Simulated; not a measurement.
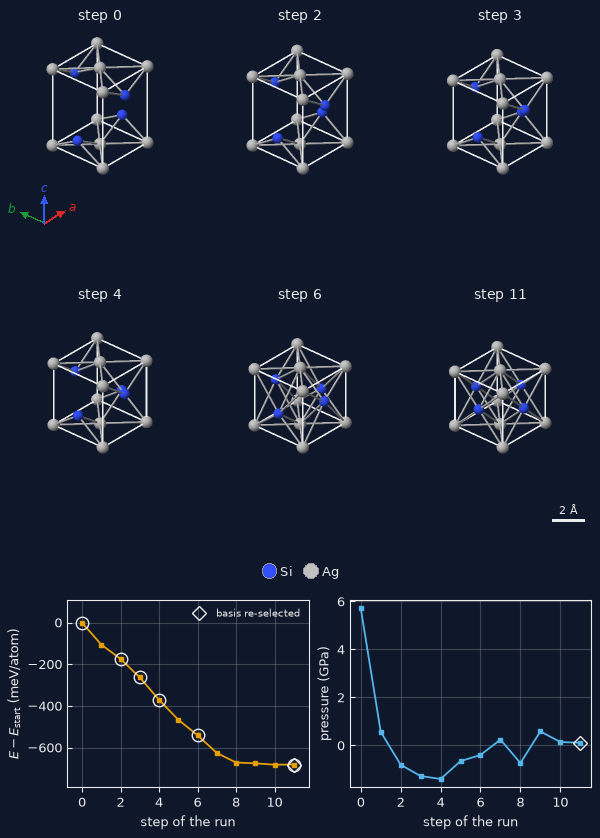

Frames of a relaxation of a crystal of SiAg (a generated structure, set up in P4/nmm) (coarse preliminary run), marked on the history of the run. Style: ball-and-stick. Shown: the cell of the calculation, from a free direction.

These are results of DFT PBE+D3(BJ), scalar-relativistic, plane waves, PAW, not measurements.

Input file:
```yaml
crystal:
  lattice:
    - [4.2298039, 0.0, 0.0]
    - [0.0, 4.2298039, 0.0]
    - [0.0, 0.0, 5.60615145]
  atoms:
    - { symbol: Si, position: [0.5, 0.0, 0.78896829] }
    - { symbol: Si, position: [0.0, 0.5, 0.21103171] }
    - { symbol: Ag, position: [0.5, 0.5, 0.0] }
    - { symbol: Ag, position: [0.0, 0.0, 0.0] }
basis:
  ecutwfc: 420
kpoints:
  mp_grid: { grid: [4, 4, 4] }
hamiltonian:
  xc: pbe
  dispersion: d3bj
scf:
  occupations: { method: gaussian, width: 0.1 }
  lower_state_search: "off"
output:
  forces: true
  stress: true
  eigenvalues: true
relax:
  adjacent_minimum: "off"
  f_tol: 0.04
  max_steps: 70
  cell: { stress_tol: 0.4 }
```

Launched with:
```bash
dft run input.yaml --threads 1 --pin off --max-ram 2560MiB --backend cpu --events-out ev --progress --plain --runs-dir out
```

What happens along the run?

Answer. The largest moves relative to the cell, 1.15 Å, are those of Si1 and Si2. Si1 goes along −c. Ag stays in place. Cell: a = b 4.230 → 4.028 Å (−4.8 %), c 5.606 → 3.962 Å (−29.3 %). Volume −35.9 %. Among the contacts that change: Si1–Ag3 4.903 → 2.823 Å, Si1–Si2 4.409 → 2.848 Å, Si1–Ag3 (another image) 2.423 → 2.827 Å, Ag3–Ag4 2.991 → 2.848 Å. Among the angles between lasting bonds that change: Ag3–Si2–Ag3 121.6° → 90.9°, Ag3–Si2–Ag4 76.2° → 60.5°. The space group, which depends on the tolerance, stays P4/nmm (No. 129). The energy falls by 681 meV per atom in 10 accepted moves (11 points after the start). Largest force component: 1.6 eV/Å at the start, 0.01 eV/Å at the end. The pressure goes from 5.71 to 0.11 GPa. At 1 point the geometry stayed and the basis and grid were re-selected for the new cell (energy shift of 1.0 meV per atom at most each time). Cost: 64 s on 1 thread of Intel(R) Xeon(R) Processor @ 2.50GHz (Skylake/Cascade Lake), on a shared host, peak memory 0.4 GiB. Energy changes below include the shifts from bases selected anew. From step 0 to 2: Si atoms move most (0.31 Å), volume −9.8 %, energy −174 meV per atom. From step 2 to 3: Si atoms move most (0.13 Å), volume −7.1 %, energy −88.9 meV per atom. From step 3 to 4: Si atoms move most (0.15 Å), volume −7.6 %, energy −107 meV per atom. From step 4 to 6: Si atoms move most (0.29 Å), volume −12.0 %, energy −170 meV per atom. From step 6 to 11: Si atoms move most (0.38 Å), volume −5.8 %, energy −141 meV per atom.

Limits of the set-up: the k-point mesh may be coarse for a cell with partly filled bands.
